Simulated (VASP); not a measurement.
# CdF2: what each functional gives, and what it costs, part 6 of 7

How does the gap of CdF2 depend on the functional? LASPH is on for some levels and off for others; the table marks which. The start is a cell from a database of measured crystal structures.

VASP 6.6.1, plane waves and PAW; the level of theory is named at each step.

So far, least gap on mesh and path (eV): step 2 (bands, level LDA, k 5×5×5) 2.80; step 11 (bands, level PBE-EpsX, k 5×5×5) 7.18; step 12 (bands, level PBE0, k 5×5×5) 5.91; step 13 (bands, level r2SCAN-EpsX, k 5×5×5) 7.52; step 14 (bands, level r2SCAN0, k 5×5×5) 6.37.

## (15) Bands with PBE + SOC

This step: PBE, spin-orbit coupling; plane waves and PAW (Cd, F) (VASP 6.6.1).

Spin-orbit coupling needs spinors and the noncollinear program, where each band holds one electron.

Input file INCAR:

```
SYSTEM = CdF2
PREC = Accurate
ENCUT = 520
EDIFF = 1E-06
NELM = 100
ISMEAR = 0
SIGMA = 0.02
LREAL = .FALSE.
ALGO = Normal
GGA = PE
LNONCOLLINEAR = .TRUE.
MAGMOM = 0 0 0 0 0 0 0 0 0
NBANDS = 38
GGA_COMPAT = .FALSE.
LASPH = .TRUE.
LSORBIT = .TRUE.
LORBIT = 11
LWAVE = .FALSE.
LCHARG = .FALSE.
KPAR = 4
```

Input file POSCAR:

```
CdF2
1.0
    0.0000000000      2.6940000000      2.6940000000
    2.6940000000      0.0000000000      2.6940000000
    2.6940000000      2.6940000000      0.0000000000
Cd F
1 2
Direct
    0.0000000000      0.0000000000      0.0000000000
    0.2500000000      0.2500000000      0.2500000000
    0.7500000000      0.7500000000      0.7500000000
```

Input file KPOINTS:

```
Automatic mesh
0
Gamma
5 5 5
0 0 0
```

Input file KPOINTS_OPT:

```
Line mode
16
Line-mode
Reciprocal
  0.00000000   0.00000000   0.00000000 GAMMA
  0.50000000   0.00000000   0.50000000 X

  0.50000000   0.00000000   0.50000000 X
  0.50000000   0.25000000   0.75000000 W

  0.50000000   0.25000000   0.75000000 W
  0.37500000   0.37500000   0.75000000 K

  0.37500000   0.37500000   0.75000000 K
  0.00000000   0.00000000   0.00000000 GAMMA

  0.00000000   0.00000000   0.00000000 GAMMA
  0.50000000   0.50000000   0.50000000 L

  0.50000000   0.50000000   0.50000000 L
  0.62500000   0.25000000   0.62500000 U

  0.62500000   0.25000000   0.62500000 U
  0.50000000   0.25000000   0.75000000 W

  0.50000000   0.25000000   0.75000000 W
  0.50000000   0.50000000   0.50000000 L

  0.50000000   0.50000000   0.50000000 L
  0.37500000   0.37500000   0.75000000 K

  0.62500000   0.25000000   0.62500000 U
  0.50000000   0.00000000   0.50000000 X
```

PAW data sets: Cd and F (PBE family, release 64).

On the command line:

```console
$ mpirun -np 4 vasp_ncl
```

Numbers of over 12 decimals in the logs are rounded to 6 here.

The log of the run:

```text
[... set-up lines as in an earlier step ...]
 entering main loop
       N       E                     dE             d eps       ncg     rms          rms(c)
DAV:   1     0.231105393336E+03    0.23111E+03   -0.14739E+04   768   0.140E+03
DAV:   2     0.479240648035E+00   -0.23063E+03   -0.22038E+03   826   0.388E+02
DAV:   3    -0.125078658292E+02   -0.12987E+02   -0.12927E+02   832   0.101E+02
DAV:   4    -0.125887234431E+02   -0.80858E-01   -0.80840E-01   856   0.835E+00
[...]
DAV:  13    -0.108827115033E+02    0.21044E-05   -0.14742E-05   814   0.515E-02    0.714E-03
DAV:  14    -0.108827132986E+02   -0.17952E-05   -0.63559E-06   778   0.237E-02    0.488E-03
DAV:  15    -0.108827129524E+02    0.34616E-06   -0.44164E-07   540   0.826E-03
   1 F= -.10882713E+02 E0= -.10882713E+02  d E =-.183199E-23  mag=    -0.0000    -0.0000    -0.0000
 Start KPOINTS_OPT (optional k-point list driver)
k-point batch [1-10\160]
       N       E                     dE             ncg
DAV:   1     0.616060520151E+03   -0.93186E+03      760
DAV:   2    -0.163925807331E+04   -0.22553E+04      822
DAV:   3    -0.177037011148E+04   -0.13111E+03      856
DAV:   4    -0.177117251947E+04   -0.80241E+00      838
DAV:   5    -0.177117561444E+04   -0.30950E-02      874
DAV:   6    -0.177117563171E+04   -0.17267E-04      850
DAV:   7    -0.177117563181E+04   -0.10188E-06      610
[...]
k-point batch [151-160\160]
       N       E                     dE             ncg
DAV:   1     0.543693940332E+03   -0.92941E+04      776
DAV:   2    -0.168322634605E+04   -0.22269E+04      844
DAV:   3    -0.180607643566E+04   -0.12285E+03      862
DAV:   4    -0.180678659904E+04   -0.71016E+00      820
DAV:   5    -0.180678897976E+04   -0.23807E-02      850
DAV:   6    -0.180678899229E+04   -0.12529E-04      820
DAV:   7    -0.180678899236E+04   -0.71342E-07      536
```

Wall time 94 s (4 MPI ranks of AMD EPYC 7R43, shared host); peak memory 0.92 GiB; 6.2 min of CPU time.

From OUTCAR (step 15):

```text
  Total        1.5177620      1.5177620      1.5177620     -0.0000000      0.0000000     -0.0000000
  in kB       62.1858378     62.1858378     62.1858378     -0.0000000      0.0000000     -0.0000000
  external PRESSURE =      62.1858378 kB  Pullay stress =       0.0000000 kB

 POSITION                                       TOTAL-FORCE (eV/Angst)
 -----------------------------------------------------------------------------------
      0.00000      0.00000      0.00000        -0.000000      0.000000     -0.000000
      1.34700      1.34700      1.34700         0.000000     -0.000000      0.000000
      4.04100      4.04100      4.04100        -0.000000      0.000000     -0.000000
 -----------------------------------------------------------------------------------
    total drift:                                0.000000      0.000000      0.000000

  FREE ENERGIE OF THE ION-ELECTRON SYSTEM (eV)
  ---------------------------------------------------
  free  energy   TOTEN  =       -10.8827129524 eV

  energy  without entropy=      -10.8827129524  energy(sigma->0) =      -10.88271295

 magnetization (x)
# of ion       s       p       d       tot
------------------------------------------
    1        0.000  -0.000   0.000   0.000
    2        0.000   0.000   0.000   0.000
    3       -0.000  -0.000   0.000  -0.000
--------------------------------------------------
tot          0.000  -0.000   0.000  -0.000

 magnetization (y)
# of ion       s       p       d       tot
------------------------------------------
    1       -0.000   0.000   0.000  -0.000
    2        0.000   0.000   0.000   0.000
    3        0.000   0.000   0.000   0.000
--------------------------------------------------
tot         -0.000   0.000   0.000  -0.000

 magnetization (z)
# of ion       s       p       d       tot
------------------------------------------
    1        0.000   0.000   0.000   0.000
    2        0.000   0.000   0.000   0.000
    3        0.000   0.000   0.000   0.000
--------------------------------------------------
tot          0.000   0.000   0.000   0.000

[... 1 part as in an earlier step ...]

[... 2 further parts left out ...]
[key lines of the parts left out:]
E-fermi :  -1.2504
```

LASPH is switched on together with spin-orbit coupling, so the change from the scalar run holds both.

The electronic bands at the labelled points (eV, zero at the valence-band top; v1 is the highest filled band, c1 the lowest empty one):

```
    point     v4     v3     v2     v1    c1    c2     c3     c4
        Γ  -0.53  -0.53  -0.42  -0.42  3.06  3.06  12.31  12.31
        X  -0.13  -0.13  -0.05  -0.05  8.00  8.00   9.63   9.63
        W  -0.59  -0.59   0.00   0.00  8.07  8.07  11.45  11.45
        K  -0.35  -0.35  -0.19  -0.19  7.96  7.96  10.71  10.71
        Γ  -0.53  -0.53  -0.42  -0.42  3.06  3.06  12.31  12.31
        L  -0.45  -0.45  -0.33  -0.33  7.17  7.17   9.15   9.15
        U  -0.35  -0.35  -0.19  -0.19  7.96  7.96  10.71  10.71
        W  -0.59  -0.59   0.00   0.00  8.07  8.07  11.45  11.45
        L  -0.45  -0.45  -0.33  -0.33  7.17  7.17   9.15   9.15
        K  -0.35  -0.35  -0.19  -0.19  7.96  7.96  10.71  10.71
jump to U  -0.35  -0.35  -0.19  -0.19  7.96  7.96  10.71  10.71
        X  -0.13  -0.13  -0.05  -0.05  8.00  8.00   9.63   9.63
```

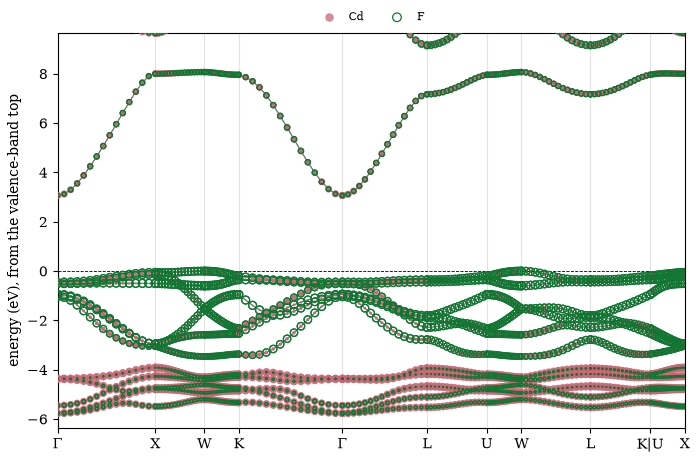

Electronic bands along the path; dots are coloured as in the legend, and their area grows with the weight.

The gap is 3.06 eV, indirect, from W to Γ. That is the gap of PBE again; this run took 3.0 times the core time.

## (16) Starting orbitals for the hybrid with PBE + SOC

Again a semilocal start for the hybrid that follows.

INCAR: that of step 15 with these lines changed.

```diff
@@ -3,3 +3,3 @@
 ENCUT = 520
-EDIFF = 1E-06
+EDIFF = 1E-05
 NELM = 100
@@ -17,3 +17,3 @@
 LORBIT = 11
-LWAVE = .FALSE.
+LWAVE = .TRUE.
 LCHARG = .FALSE.
```

POSCAR is that of step 15.

KPOINTS is that of step 15.

On the command line:

```console
$ mpirun -np 4 vasp_ncl
```

The log of the run:

```text
[... set-up lines as in an earlier step ...]
 entering main loop
       N       E                     dE             d eps       ncg     rms          rms(c)
[... 12 cycles as in an earlier step ...]
DAV:  13    -0.108827114694E+02    0.21384E-05   -0.14402E-05   694   0.515E-02
   1 F= -.10882711E+02 E0= -.10882711E+02  d E =-.206965E-23  mag=     0.0000    -0.0000     0.0000
 writing wavefunctions
```

Wall time 16 s (4 MPI ranks); peak memory 0.86 GiB.

OUTCAR, selected parts (step 16):

```text
   NELECT =      26.0000    total number of electrons

 E-fermi :  -1.2503

 k-point     1 :       0.0000    0.0000    0.0000
  band No.  band energies     occupation
    ...
     22      -1.8403      1.00000
     23      -1.8403      1.00000
     24      -1.8403      1.00000
     25      -1.7276      1.00000
     26      -1.7276      1.00000
     27       1.7552      0.00000
     28       1.7552      0.00000
     29      10.9987      0.00000
     30      10.9987      0.00000
     31      11.5781      0.00000
    ...

  Total        1.4860930      1.4860930      1.4860930     -0.0000000     -0.0000000      0.0000000
  in kB       60.8882940     60.8882940     60.8882940     -0.0000000     -0.0000000      0.0000000
  external PRESSURE =      60.8882940 kB  Pullay stress =       0.0000000 kB

 POSITION                                       TOTAL-FORCE (eV/Angst)
 -----------------------------------------------------------------------------------
      0.00000      0.00000      0.00000         0.000000      0.000000      0.000000
      1.34700      1.34700      1.34700        -0.000000     -0.000000      0.000000
      4.04100      4.04100      4.04100         0.000000      0.000000     -0.000000
 -----------------------------------------------------------------------------------
    total drift:                                0.000000      0.000000      0.000000

  FREE ENERGIE OF THE ION-ELECTRON SYSTEM (eV)
  ---------------------------------------------------
  free  energy   TOTEN  =       -10.8827114694 eV

  energy  without entropy=      -10.8827114694  energy(sigma->0) =      -10.88271147

 Spin-Orbit-Coupling matrix elements
 Ion:    1  E_soc:     -0.0456340
 Ion:    2  E_soc:     -0.0005447
 Ion:    3  E_soc:     -0.0005447

 magnetization (x)
# of ion       s       p       d       tot
------------------------------------------
    1       -0.000  -0.000   0.000  -0.000
    2        0.000  -0.000   0.000  -0.000
    3       -0.000  -0.000   0.000  -0.000
--------------------------------------------------
tot         -0.000  -0.000   0.000  -0.000

 magnetization (y)
# of ion       s       p       d       tot
------------------------------------------
    1       -0.000   0.000   0.000   0.000
    2        0.000   0.000   0.000   0.000
    3        0.000   0.000   0.000   0.000
--------------------------------------------------
tot          0.000   0.000   0.000   0.000

 magnetization (z)
# of ion       s       p       d       tot
------------------------------------------
    1       -0.000  -0.000  -0.000  -0.000
    2        0.000   0.000   0.000   0.000
    3       -0.000   0.000   0.000   0.000
--------------------------------------------------
tot          0.000   0.000  -0.000   0.000

[... 8 parts as in an earlier step ...]

[... 9 further parts left out ...]
```

At this level the cell is under a pressure of 6.1 GPa, so at these settings it is away from equilibrium.

This step gave:

```
SCF cycles                     : 13
pressure                       : 6.089 GPa
valence top at k               : -0.4, 0.4, 0.2
gap on the k-mesh              : 3.145 eV
least direct gap on the k-mesh : 3.483 eV
```

On-site spin-orbit energy by atom:

```
atom  on-site spin-orbit energy (eV)
 Cd1                         -0.0456
  F2                         -0.0005
  F3                         -0.0005
```

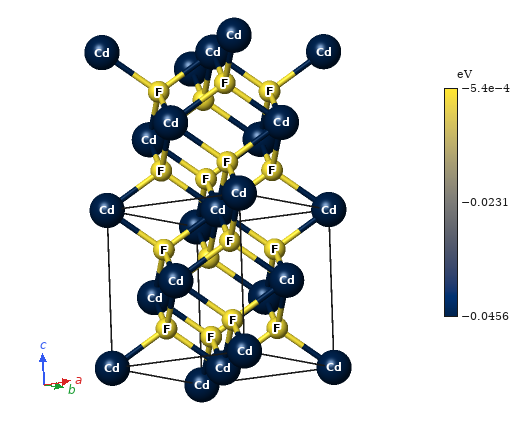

Atoms coloured by on-site spin-orbit energy. 1×1×2 conventional cells are drawn. Some periodic images of atoms are drawn too.

## (17) Bands with HSE06 + SOC

This step: HSE06, spin-orbit coupling; plane waves and PAW (Cd, F) (VASP 6.6.1).

Input file INCAR:

```
SYSTEM = CdF2
PREC = Accurate
ENCUT = 520
EDIFF = 1E-06
NELM = 100
ISMEAR = 0
SIGMA = 0.02
LREAL = .FALSE.
ALGO = Normal
LHFCALC = .TRUE.
AEXX = 0.25
GGA = PE
HFSCREEN = 0.2
LASPH = .TRUE.
LNONCOLLINEAR = .TRUE.
MAGMOM = 0 0 0 0 0 0 0 0 0
NBANDS = 38
GGA_COMPAT = .FALSE.
LSORBIT = .TRUE.
PRECFOCK = Fast
LORBIT = 11
LWAVE = .FALSE.
LCHARG = .FALSE.
KPAR = 4
```

POSCAR is that of step 16.

KPOINTS is that of step 16.

KPOINTS_OPT: that of step 15 with these lines changed.

```diff
@@ -1,3 +1,3 @@
 Line mode
-16
+6
 Line-mode
```

The run starts from files that an earlier step left in the folder.

On the command line:

```console
$ mpirun -np 4 vasp_ncl
```

The log of the run:

```text
[... set-up lines as in an earlier step ...]
 entering main loop
       N       E                     dE             d eps       ncg     rms          rms(c)
DAV:   1    -0.144160371183E+02   -0.14416E+02   -0.38368E-01   760   0.660E+00    0.103E+00
DAV:   2    -0.144139715184E+02    0.20656E-02   -0.36497E-02   766   0.175E+00    0.772E-01
DAV:   3    -0.144112939730E+02    0.26775E-02   -0.93816E-03   814   0.979E-01    0.478E-01
DAV:   4    -0.144110101050E+02    0.28387E-03   -0.55501E-04   790   0.317E-01    0.288E-01
DAV:   5    -0.144108258001E+02    0.18430E-03   -0.16757E-04   796   0.173E-01    0.172E-01
DAV:   6    -0.144107785619E+02    0.47238E-04   -0.34272E-05   772   0.660E-02    0.102E-01
DAV:   7    -0.144107624756E+02    0.16086E-04   -0.65706E-06   772   0.377E-02    0.616E-02
DAV:   8    -0.144107582779E+02    0.41977E-05   -0.40405E-06   784   0.246E-02    0.385E-02
DAV:   9    -0.144107573491E+02    0.92886E-06   -0.90875E-07   546   0.122E-02
   1 F= -.14410757E+02 E0= -.14410757E+02  d E =-.231278E-14  mag=     0.0000    -0.0000     0.0000
 Start KPOINTS_OPT (optional k-point list driver)
k-point batch [1-10\60]
       N       E                     dE             ncg
DAV:   1     0.507659971922E+03   -0.57577E+04      760
DAV:   2    -0.213377274986E+04   -0.26414E+04      820
DAV:   3    -0.230848165660E+04   -0.17471E+03      838
DAV:   4    -0.231108198643E+04   -0.26003E+01      850
DAV:   5    -0.231109458493E+04   -0.12598E-01      844
DAV:   6    -0.231109463601E+04   -0.51081E-04      826
DAV:   7    -0.231109463623E+04   -0.22223E-06      554
[...]
k-point batch [51-60\60]
       N       E                     dE             ncg
DAV:   1     0.501717878524E+03   -0.87010E+04      768
DAV:   2    -0.215105825236E+04   -0.26528E+04      826
DAV:   3    -0.232463972315E+04   -0.17358E+03      838
DAV:   4    -0.232723200373E+04   -0.25923E+01      850
DAV:   5    -0.232724405207E+04   -0.12048E-01      844
DAV:   6    -0.232724410272E+04   -0.50652E-04      844
DAV:   7    -0.232724410294E+04   -0.21670E-06      552
```

Run time: 80 min. Hardware: 4 MPI ranks; peak memory 1.5 GiB; 5.1 h of CPU time.

Parts of OUTCAR (step 17):

```text
 POSITION                                       TOTAL-FORCE (eV/Angst)
 -----------------------------------------------------------------------------------
      0.00000      0.00000      0.00000         0.000000      0.000000      0.000000
      1.34700      1.34700      1.34700        -0.000000     -0.000000     -0.000000
      4.04100      4.04100      4.04100         0.000000      0.000000     -0.000000
 -----------------------------------------------------------------------------------
    total drift:                               -0.000064     -0.000015      0.000004

  FREE ENERGIE OF THE ION-ELECTRON SYSTEM (eV)
  ---------------------------------------------------
  free  energy   TOTEN  =       -14.4107573491 eV

  energy  without entropy=      -14.4107573491  energy(sigma->0) =      -14.41075735

 magnetization (x)
# of ion       s       p       d       tot
------------------------------------------
    1       -0.000   0.000   0.000   0.000
    2        0.000  -0.000   0.000  -0.000
    3        0.000  -0.000   0.000  -0.000
--------------------------------------------------
tot          0.000  -0.000   0.000  -0.000

 magnetization (y)
# of ion       s       p       d       tot
------------------------------------------
    1       -0.000   0.000   0.000  -0.000
    2        0.000  -0.000   0.000  -0.000
    3        0.000   0.000   0.000   0.000
--------------------------------------------------
tot          0.000  -0.000   0.000  -0.000

 magnetization (z)
# of ion       s       p       d       tot
------------------------------------------
    1        0.000  -0.000  -0.000  -0.000
    2        0.000  -0.000   0.000  -0.000
    3       -0.000  -0.000   0.000  -0.000
--------------------------------------------------
tot         -0.000  -0.000  -0.000  -0.000

[... 1 part as in an earlier step ...]

[... 2 further parts left out ...]
[key lines of the parts left out:]
E-fermi :  -2.8545
```

Electronic bands along the path, in eV, zero at the valence-band top; v1 is the highest filled band, c1 the lowest empty one:

```
    point     v4     v3     v2     v1     c1     c2     c3     c4
        Γ  -0.61  -0.61  -0.51  -0.51   5.18   5.18  14.63  14.63
        X  -0.14  -0.14  -0.05  -0.05  10.46  10.46  11.89  11.89
        W  -0.63  -0.63   0.00   0.00  10.54  10.54  13.57  13.57
        K  -0.37  -0.37  -0.21  -0.21  10.41  10.41  13.01  13.01
        Γ  -0.61  -0.61  -0.51  -0.51   5.18   5.18  14.63  14.63
        L  -0.51  -0.51  -0.39  -0.39   9.53   9.53  11.26  11.26
        U  -0.37  -0.37  -0.21  -0.21  10.41  10.41  13.01  13.01
        W  -0.63  -0.63   0.00   0.00  10.54  10.54  13.57  13.57
        L  -0.51  -0.51  -0.39  -0.39   9.53   9.53  11.26  11.26
        K  -0.37  -0.37  -0.21  -0.21  10.41  10.41  13.01  13.01
jump to U  -0.37  -0.37  -0.21  -0.21  10.41  10.41  13.01  13.01
        X  -0.14  -0.14  -0.05  -0.05  10.46  10.46  11.89  11.89
```

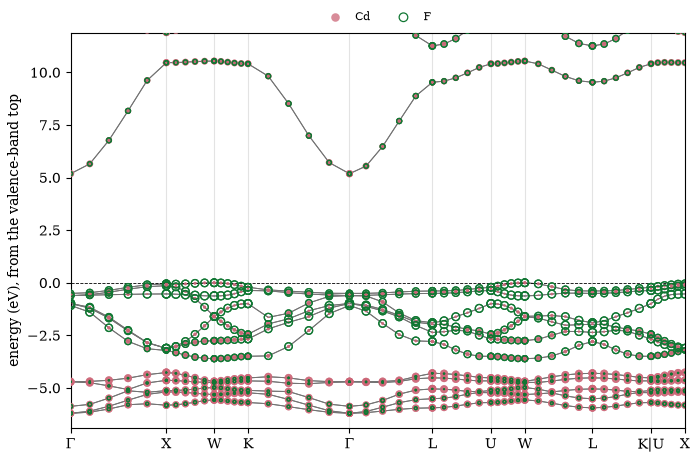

Electronic bands along the path; dots are coloured as in the legend, and their area grows with the weight.

The gap is 5.18 eV, indirect, from W to Γ. That is the gap of HSE06 again; this run took 4.1 times the core time.

(Part 6 of 7 ends here.)

[Lines on the potential files, build, host, timing and source positions are cut from VASP's logs without a mark.]

[Logs are printed without paths, hosts, clocks, repeated set-up lines and the standing remarks that a program may print on its own settings, such as how far it seeks lower states.]

[Hosts, paths, dates, database ids (printed as entryN), source tags and the programs' standing remarks are cut or masked in the printed files.]

[A measured line is paired with the nearest computed mode of its activity, which favours agreement.]

[In band tables of VASP the shares of atoms and orbitals are scaled to a sum of 1 inside the atoms' spheres.]
